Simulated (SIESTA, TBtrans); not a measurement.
## 13 atomic layers of InAs(001), As-terminated, between W(100) leads (relaxed at zero bias, lead layers held): electron transport

A study of how the conductance of 13 atomic layers of InAs(001), As-terminated, between W(100) leads (relaxed at zero bias, lead layers held) changes with the level of theory. The current runs along the third cell vector; the first and last atoms are layers of the leads.

Calculated with SIESTA 5.4.2 and TBtrans 5.4.2; PBE, numerical atomic orbitals (DZP), PseudoDojo norm-conserving files converted to PSML; other levels are named step by step, in the first sound run; inputs show where later runs differ.

## (1) The structure

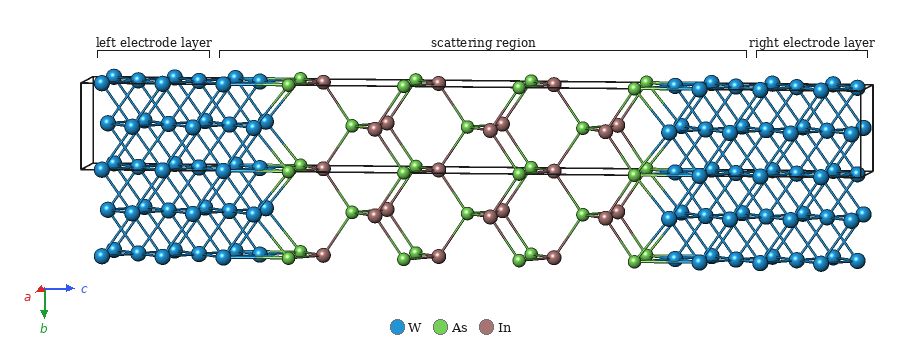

The cell as given, from the side, with the c axis across the page (tungsten blue, arsenic green, indium brown). 1×2×1 cells are drawn. Some periodic images of atoms are drawn too.

The cell holds 39 atoms: 26 W, 7 As and 6 In. Its edges and angles: a = 4.497 Å, b = 4.497 Å, c = 40.822 Å, α = 90.0°, β = 90.0°, γ = 90.0°. Regions: left electrode layer, 8 atoms (8 W); scattering region, 23 atoms (10 W, 7 As and 6 In); right electrode layer, 8 atoms (8 W). The structure's axis is c.

## (2) Relaxation with the leads held

The cell was put together by a script, and a conductance hangs on how the channel binds, so the channel relaxes first, in a cell of fixed length. The input lists the atoms that are held; the electrode layers are among them, since they must match the electrode run.

File RELAX.fdf:

```
SystemLabel RELAX
NumberOfAtoms 39
NumberOfSpecies 3
%block ChemicalSpeciesLabel
  1 74 W
  2 33 As
  3 49 In
%endblock ChemicalSpeciesLabel
LatticeConstant 1.0 Ang
%block LatticeVectors
  4.497199 0.000000 0.000000
  0.000000 4.497199 0.000000
  0.000000 0.000000 40.821923
%endblock LatticeVectors
AtomicCoordinatesFormat Ang
%block AtomicCoordinatesAndAtomicSpecies
  0.000000 0.000000 0.795000 1
  2.248600 2.248600 0.795000 1
  2.248600 0.000000 2.385000 1
  0.000000 2.248600 2.385000 1
  0.000000 0.000000 3.975000 1
  2.248600 2.248600 3.975000 1
  2.248600 0.000000 5.565000 1
  0.000000 2.248600 5.565000 1
  0.000000 0.000000 7.155000 1
  2.248600 2.248600 7.155000 1
  2.248600 0.000000 8.745000 1
  0.000000 2.248600 8.745000 1
  0.000000 0.000000 10.560461 2
  2.248600 0.000000 12.069711 3
  2.248600 2.248600 13.578961 2
  0.000000 2.248600 15.088211 3
  0.000000 0.000000 16.597461 2
  2.248600 0.000000 18.106711 3
  2.248600 2.248600 19.615961 2
  0.000000 2.248600 21.125211 3
  0.000000 0.000000 22.634461 2
  2.248600 0.000000 24.143711 3
  2.248600 2.248600 25.652961 2
  0.000000 2.248600 27.162211 3
  0.000000 0.000000 28.671461 2
  2.248600 0.000000 30.486923 1
  0.000000 2.248600 30.486923 1
  0.000000 0.000000 32.076923 1
  2.248600 2.248600 32.076923 1
  2.248600 0.000000 33.666923 1
  0.000000 2.248600 33.666923 1
  0.000000 0.000000 35.256923 1
  2.248600 2.248600 35.256923 1
  2.248600 0.000000 36.846923 1
  0.000000 2.248600 36.846923 1
  0.000000 0.000000 38.436923 1
  2.248600 2.248600 38.436923 1
  2.248600 0.000000 40.026923 1
  0.000000 2.248600 40.026923 1
%endblock AtomicCoordinatesAndAtomicSpecies
XC.Functional GGA
XC.Authors PBE
PAO.BasisSize DZP
PAO.EnergyShift 0.01 Ry
PAO.SplitNorm 0.15
Mesh.Cutoff 200 Ry
ElectronicTemperature 1200 K
Spin non-polarized
MaxSCFIterations 100
SCF.MustConverge false
SCF.DM.Tolerance 0.001
SCF.H.Tolerance 0.01 eV
SCF.Mixer.Method Pulay
SCF.Mixer.Weight 0.1
SCF.Mixer.History 8
WriteMullikenPop 1
%block kgrid.MonkhorstPack
  3 0 0 0.0
  0 3 0 0.0
  0 0 1 0.0
%endblock kgrid.MonkhorstPack
MD.TypeOfRun Broyden
MD.Steps 14
MD.MaxForceTol 0.1 eV/Ang
MD.MaxDispl 0.15 Ang
Geometry.Must.Converge false
WriteForces true
WriteMDXmol true
%block Geometry.Constraints
  atom [1 -- 8]
  atom [32 -- 39]
%endblock Geometry.Constraints
```

Launch:

```bash
OMP_NUM_THREADS=1 mpirun -n 4 siesta RELAX.fdf > relax.out
```

What it wrote:

```text
[set-up: chosen lines alone; mixer, timer, moment and ruler lines and repeats of a warning are left out throughout]
                           *  WELCOME TO SIESTA  *
reinit: Reading from file RELAX.fdf
reinit: System Label: RELAX
Semicore shell(s) with  8 electrons included in the valence for W
Semicore shell(s) with 10 electrons included in the valence for As
Semicore shell(s) with 10 electrons included in the valence for In
%block PAO.Basis                 # Define Basis set
# WARNING: This information might be incomplete!
W                     5                    # Species label, number of l-shells
 n=5   0   1                         # n, l, Nzeta
   2.777
   1.000
 n=6   0   2                         # n, l, Nzeta
   6.681      4.937
   1.000      1.000
 n=5   1   1                         # n, l, Nzeta
   3.293
   1.000
 n=6   1   1                         # n, l, Nzeta
   6.681
   1.000
 n=5   2   2                         # n, l, Nzeta
   5.647      3.913
   1.000      1.000
As                    4                    # Species label, number of l-shells
 n=4   0   2                         # n, l, Nzeta
   4.878      3.442
   1.000      1.000
 n=4   1   2                         # n, l, Nzeta
   6.330      4.543
   1.000      1.000
 n=3   2   1                         # n, l, Nzeta
   2.547
   1.000
 n=4   2   1                         # n, l, Nzeta
   6.330
   1.000
In                    4                    # Species label, number of l-shells
 n=5   0   2                         # n, l, Nzeta
   6.130      4.466
   1.000      1.000
 n=5   1   2                         # n, l, Nzeta
   8.345      6.217
   1.000      1.000
 n=4   2   1                         # n, l, Nzeta
   3.597
   1.000
 n=5   2   1                         # n, l, Nzeta
   8.345
   1.000
%endblock PAO.Basis
siesta: System type = bulk
initatomlists: Number of atoms, orbitals, and projectors:     39   728  1066
redata: Spin configuration                          = none
redata: Mesh Cutoff                                 =   200.0000 Ry
redata: Max. number of SCF Iter                     =      100
Total number of electrons:   547.000000
siesta: k-grid: Number of k-points = 5
  [ 1 -- 8 ]
  [ 32 -- 39 ]
                        Begin Broyden opt. move =      0
Attempting to read DM from file... Failed...
InitMesh: MESH = 40 x 40 x 360 = 576000
InitMesh: Mesh cutoff (required, used) =   200.000   214.941 Ry
[...]
iscf     Eharris(eV)        E_KS(eV)     FreeEng(eV)     dDmax    Ef(eV) dHmax(eV)
   scf:    1   -84144.281910   -84509.492526   -84510.179975  1.159604 -2.436719 77.152965
   scf:    2    45595.595978   -42745.703738   -42746.743086  3.321823 -5.186194**********
   scf:    3   -78405.315222   -84393.887154   -84394.405419  3.418838 -2.964240114.589715
   scf:    4   -84745.555377   -84631.277130   -84631.803894  0.172242 -2.789523 45.165368
   scf:    5   -84682.361608   -84662.789472   -84663.402074  0.096153 -2.867277 22.031430
   scf:    6   -84664.488067   -84665.472742   -84666.082387  0.051118 -2.976663 19.887800
   scf:    7   -84670.829843   -84670.296493   -84670.907798  0.031487 -3.032229 14.466604
   scf:    8   -84666.998572   -84675.323324   -84675.998611  0.124509 -3.330455 11.418970
   scf:    9   -84678.911076   -84677.729057   -84678.392801  0.039673 -3.426281  6.433812
   scf:   10   -84678.443650   -84678.144957   -84678.816270  0.015027 -3.422773  4.248916
   scf:   11   -84678.224375   -84678.465465   -84679.130544  0.012628 -3.381575  1.409427
   scf:   12   -84678.555663   -84678.539010   -84679.206858  0.012551 -3.407700  0.624090
[... 120 or more further cycles, with the geometry moves between them ...]
   scf:    1   -84672.129200   -84677.630995   -84678.187147  0.050049 -3.251872  7.164448
   scf:    2   -42604.212384   -70701.793430   -70702.963607  2.896127 -3.959882715.850430
   scf:    3   -84533.042725   -84657.994689   -84658.497330  2.894795 -3.377442 31.691404
   scf:    4   -84672.495923   -84677.740111   -84678.284332  0.075866 -3.347962 10.262141
   scf:    5   -84679.050870   -84679.675321   -84680.204845  0.028346 -3.299361  2.620654
   scf:    6   -84679.836191   -84679.782335   -84680.310631  0.004892 -3.305042  2.107865
   scf:    7   -84679.905984   -84679.857791   -84680.385293  0.004027 -3.309378  1.444511
   scf:    8   -84679.900484   -84679.880447   -84680.407216  0.001069 -3.312462  1.201294
   scf:    9   -84679.936414   -84679.914917   -84680.440367  0.002370 -3.318628  0.484970
   scf:   10   -84679.924289   -84679.923604   -84680.447944  0.001743 -3.324032  0.037408
   scf:   11   -84679.923480   -84679.923562   -84680.447975  0.000156 -3.323838  0.016771
   scf:   12   -84679.923560   -84679.923563   -84680.447986  0.000100 -3.323968  0.006786
SCF Convergence by DM+H criterion
max |DM_out - DM_in|         :     0.0001004981
max |H_out - H_in|      (eV) :     0.0067859019
SCF cycle converged after 12 iterations
[...]
siesta: E_KS(eV) =           -84679.9236
[...]
Max    0.073535    constrained
[...]
outcoor: Relaxed atomic coordinates (Ang):
[...]
siesta: Final energy (eV):
siesta:  Band Struct. =  -15809.013513
siesta:       Kinetic =   35698.326330
siesta:       Hartree =  131471.398946
siesta:         Edftu =       0.000000
siesta:       Eso     =       0.000000
siesta:    Ext. field =       0.000000
siesta:         Exch. =  -18287.805849
siesta:         Corr. =   -1218.123748
siesta:     Bulk bias =       0.000000
siesta:   Exch.-corr. =  -19505.929597
siesta:  Ion-electron = -301452.364591
siesta:       Ion-ion =   69108.645348
siesta:       Ekinion =       0.000000
siesta: D3 dispersion =       0.000000
siesta:         Total =  -84679.923563
siesta:         Fermi =      -3.323968
[...]
WARNING: BASIS_ENTHALPY and BASIS_HARRIS_ENTHALPY files are deprecated. They will be removed in future releases.
[...]
Job completed
Job completed
```

It took 11 min on 4 MPI ranks of Arm Neoverse V1, shared host; peak memory 1.3 GiB.

The steps of the relaxation:

```
step  energy less that of the first step (eV)
   1                                   0.0000
   2                                  -0.2549
   3                                  -0.9025
   4                                  -1.2461
   5                                  -1.2427
   6                                  -1.3389
   7                                  -1.3316
   8                                  -1.3589
   9                                  -1.3565
```

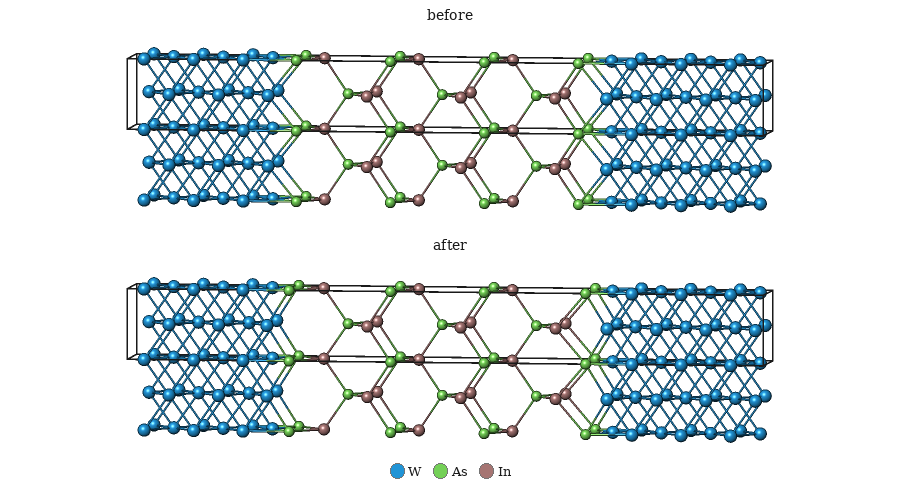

The structure before and after the relaxation, drawn at the same scale.

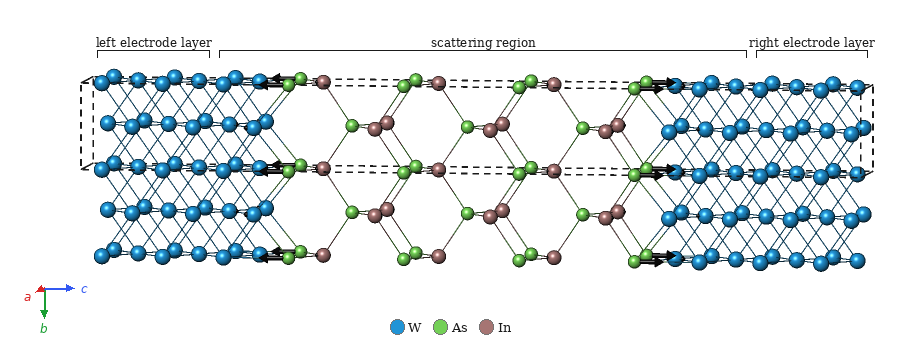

Displacements in the relaxation, exaggerated; the longest in the cell stands for 0.47 Å. 1×2×1 cells are drawn. Some periodic images of atoms are drawn too.

The atoms that moved most (Å):

```csv
atom,dx,dy,dz,length
As13,0.000,0.000,-0.466,0.466
As25,0.000,0.000,0.459,0.459
W12,0.000,0.000,-0.075,0.075
W26,0.000,0.000,0.074,0.074
W10,0.000,0.000,0.057,0.057
W29,0.000,0.000,-0.056,0.056
In14,0.000,0.000,-0.047,0.047
In24,0.000,0.000,0.044,0.044
```

The relaxed structure:

```xyz
39
Lattice="4.4972 0.0000 0.0000 0.0000 4.4972 0.0000 0.0000 0.0000 40.8219" Properties=species:S:1:pos:R:3 pbc="T T T"
W     0.0000    0.0000    0.7950
W     2.2486    2.2486    0.7950
W     2.2486    0.0000    2.3850
W     0.0000    2.2486    2.3850
W     0.0000    0.0000    3.9750
W     2.2486    2.2486    3.9750
W     2.2486    0.0000    5.5650
W     0.0000    2.2486    5.5650
W     0.0000    0.0000    7.1352
W     2.2486    2.2486    7.2119
W     2.2486    0.0000    8.7175
W     0.0000    2.2486    8.6704
As    0.0000    0.0000   10.0942
In    2.2486    0.0000   12.0226
As    2.2486    2.2486   13.5747
In    0.0000    2.2486   15.1201
As    0.0000    0.0000   16.6139
In    2.2486    0.0000   18.1188
As    2.2486    2.2486   19.6157
In    0.0000    2.2486   21.1132
As    0.0000    0.0000   22.6182
In    2.2486    0.0000   24.1117
As    2.2486    2.2486   25.6564
In    0.0000    2.2486   27.2067
As    0.0000    0.0000   29.1304
W     2.2486    0.0000   30.5614
W     0.0000    2.2486   30.5129
W     0.0000    0.0000   32.0993
W     2.2486    2.2486   32.0208
W     2.2486    0.0000   33.6766
W     0.0000    2.2486   33.6823
W     0.0000    0.0000   35.2569
W     2.2486    2.2486   35.2569
W     2.2486    0.0000   36.8469
W     0.0000    2.2486   36.8469
W     0.0000    0.0000   38.4369
W     2.2486    2.2486   38.4369
W     2.2486    0.0000   40.0269
W     0.0000    2.2486   40.0269
```

This step gave:

```yaml
free_energy: -84680.4480 eV
fermi_energy: -3.324 eV
orbitals: 728
largest_force_component_on_a_free_atom: 0.07354 eV/Å
geometry_steps: 10
```

The path lists 9 of the run's 10 geometries; the energy of the last one is missing from the table. From the first geometry to the last the energy changes by -1.37 eV.

## (3) The electrode

This step: PBE, numerical atomic orbitals (DZP), PseudoDojo norm-conserving files converted to PSML; periodic bulk run (SIESTA 5.4.2).

System of this step: principal layer of the lead. The cell holds 8 atoms: 8 W. Its edges and angles: a = 4.497 Å, b = 4.497 Å, c = 6.360 Å, α = 90.0°, β = 90.0°, γ = 90.0°. The structure's axis is c.

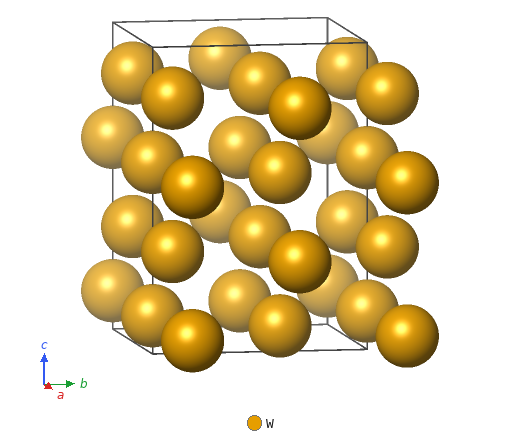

The cell of this step (tungsten orange). 2×1×1 cells are drawn. Some periodic images of atoms are drawn too.

The half-infinite leads enter through self-energies, which come from the Hamiltonian of one bulk principal layer. This run also gives the lead's Fermi level, to which the junction is matched.

File ELEC.fdf:

```
SystemLabel ELEC
NumberOfAtoms 8
NumberOfSpecies 3
%block ChemicalSpeciesLabel
  1 74 W
  2 33 As
  3 49 In
%endblock ChemicalSpeciesLabel
LatticeConstant 1.0 Ang
%block LatticeVectors
  4.497199 0.000000 0.000000
  0.000000 4.497199 0.000000
  0.000000 0.000000 6.360000
%endblock LatticeVectors
AtomicCoordinatesFormat Ang
%block AtomicCoordinatesAndAtomicSpecies
  0.000000 0.000000 0.795000 1
  2.248600 2.248600 0.795000 1
  2.248600 0.000000 2.385000 1
  0.000000 2.248600 2.385000 1
  0.000000 0.000000 3.975000 1
  2.248600 2.248600 3.975000 1
  2.248600 0.000000 5.565000 1
  0.000000 2.248600 5.565000 1
%endblock AtomicCoordinatesAndAtomicSpecies
XC.Functional GGA
XC.Authors PBE
PAO.BasisSize DZP
PAO.EnergyShift 0.01 Ry
PAO.SplitNorm 0.15
Mesh.Cutoff 300 Ry
ElectronicTemperature 300 K
Spin non-polarized
MaxSCFIterations 200
SCF.MustConverge true
SCF.DM.Tolerance 0.0001
SCF.H.Tolerance 0.001 eV
SCF.Mixer.Method Pulay
SCF.Mixer.Weight 0.05
SCF.Mixer.History 10
WriteMullikenPop 1
%block kgrid.MonkhorstPack
  6 0 0 0.0
  0 6 0 0.0
  0 0 16 0.0
%endblock kgrid.MonkhorstPack
Diag.ParallelOverK true
TS.HS.Save true
TS.DE.Save true
```

Launch:

```bash
OMP_NUM_THREADS=1 mpirun -n 4 siesta ELEC.fdf > periodic.lead.out
```

What it wrote:

```text
[set-up: chosen lines alone; mixer, timer, moment and ruler lines and repeats of a warning are left out throughout]
                           *  WELCOME TO SIESTA  *
reinit: Reading from file ELEC.fdf
reinit: System Label: ELEC
Semicore shell(s) with  8 electrons included in the valence for W
Semicore shell(s) with 10 electrons included in the valence for As
Semicore shell(s) with 10 electrons included in the valence for In
%block PAO.Basis                 # Define Basis set
# WARNING: This information might be incomplete!
W                     5                    # Species label, number of l-shells
 n=5   0   1                         # n, l, Nzeta
   2.777
   1.000
 n=6   0   2                         # n, l, Nzeta
   6.681      4.937
   1.000      1.000
 n=5   1   1                         # n, l, Nzeta
   3.293
   1.000
 n=6   1   1                         # n, l, Nzeta
   6.681
   1.000
 n=5   2   2                         # n, l, Nzeta
   5.647      3.913
   1.000      1.000
As                    4                    # Species label, number of l-shells
 n=4   0   2                         # n, l, Nzeta
   4.878      3.442
   1.000      1.000
 n=4   1   2                         # n, l, Nzeta
   6.330      4.543
   1.000      1.000
 n=3   2   1                         # n, l, Nzeta
   2.547
   1.000
 n=4   2   1                         # n, l, Nzeta
   6.330
   1.000
In                    4                    # Species label, number of l-shells
 n=5   0   2                         # n, l, Nzeta
   6.130      4.466
   1.000      1.000
 n=5   1   2                         # n, l, Nzeta
   8.345      6.217
   1.000      1.000
 n=4   2   1                         # n, l, Nzeta
   3.597
   1.000
 n=5   2   1                         # n, l, Nzeta
   8.345
   1.000
%endblock PAO.Basis
siesta: System type = bulk
initatomlists: Number of atoms, orbitals, and projectors:      8   152   256
redata: Spin configuration                          = none
redata: Mesh Cutoff                                 =   300.0000 Ry
redata: Max. number of SCF Iter                     =      200
Total number of electrons:   112.000000
siesta: k-grid: Number of k-points = 312
Attempting to read DM from file... Failed...
InitMesh: MESH = 48 x 48 x 72 = 165888
InitMesh: Mesh cutoff (required, used) =   300.000   314.848 Ry
[...]
iscf     Eharris(eV)        E_KS(eV)     FreeEng(eV)     dDmax    Ef(eV) dHmax(eV)
   scf:    1   -16476.007935   -16500.896190   -16500.900417  1.044238 -1.955937  5.315237
   scf:    2   -16502.315312   -16501.611034   -16501.615949  0.023557 -2.026431  4.903682
   scf:    3   -16508.234701   -16505.693063   -16505.698401  0.251295 -2.965513  0.025599
   scf:    4   -16505.693938   -16505.694057   -16505.699251  0.006399 -2.942671  0.096520
   scf:    5   -16505.695919   -16505.695063   -16505.700224  0.009257 -2.963990  0.009950
   scf:    6   -16505.695061   -16505.695062   -16505.700224  0.000090 -2.963917  0.010441
   scf:    7   -16505.695079   -16505.695072   -16505.700236  0.000881 -2.967606  0.000272
mix: Pulay -- inversion failed, > SVD [rank/size] 3 / 6
   scf:    8   -16505.695073   -16505.695073   -16505.700236  0.000011 -2.967560  0.000140
SCF Convergence by DM+H criterion
max |DM_out - DM_in|         :     0.0000114353
max |H_out - H_in|      (eV) :     0.0001398775
SCF cycle converged after 8 iterations
[...]
siesta: E_KS(eV) =           -16505.6951
[...]
Max    0.000010    constrained
[...]
siesta: Final energy (eV):
siesta:  Band Struct. =   -3528.799060
siesta:       Kinetic =    4407.123558
siesta:       Hartree =    1755.993814
siesta:         Edftu =       0.000000
siesta:       Eso     =       0.000000
siesta:    Ext. field =       0.000000
siesta:         Exch. =   -3359.629701
siesta:         Corr. =    -244.122887
siesta:     Bulk bias =       0.000000
siesta:   Exch.-corr. =   -3603.752589
siesta:  Ion-electron =   -8968.692188
siesta:       Ion-ion =  -10096.367668
siesta:       Ekinion =       0.000000
siesta: D3 dispersion =       0.000000
siesta:         Total =  -16505.695073
siesta:         Fermi =      -2.967560
[...]
WARNING: BASIS_ENTHALPY and BASIS_HARRIS_ENTHALPY files are deprecated. They will be removed in future releases.
[...]
Mulliken Atomic Populations:
Atom #   charge [q] valence [e]  Species
     1     0.000002   13.999998  W
     2    -0.000002   14.000002  W
     3     0.000000   14.000000  W
     4     0.000000   14.000000  W
     5     0.000002   13.999998  W
     6    -0.000002   14.000002  W
     7     0.000000   14.000000  W
     8     0.000000   14.000000  W
--------------------
 Total     0.000000
[...]
Job completed
Job completed
```

The job ended after 25 s (4 MPI ranks; peak memory 0.88 GiB).

Numbers from this step:

```
free energy                                    : -16505.7002 eV
Fermi energy                                   : -2.968 eV
orbitals                                       : 152
largest coupling past the next principal layer : 0 eV
```

SIESTA lists orbital radii in bohr. The longest on the lead's atoms, 6.68 bohr, is 3.54 Å, so two such orbitals overlap up to 7.07 Å; the nearest atoms of layers two apart are 8.26 Å apart. The projectors of the pseudopotentials let the Hamiltonian reach a little farther than the overlap.

A principal layer may touch only the next one. The stored Hamiltonian has no element past the next layer.

(Part 1 of 3 ends here.)

[Logs are printed without paths, hosts, clocks, repeated set-up lines and the standing remarks that a program may print on its own settings, such as how far it seeks lower states.]

[Hosts, paths, dates, database ids (printed as entryN), source tags and the programs' standing remarks are cut or masked in the printed files.]

[The hand estimate by Mott's formula is printed only where it lies within 25 % of the full integral.]
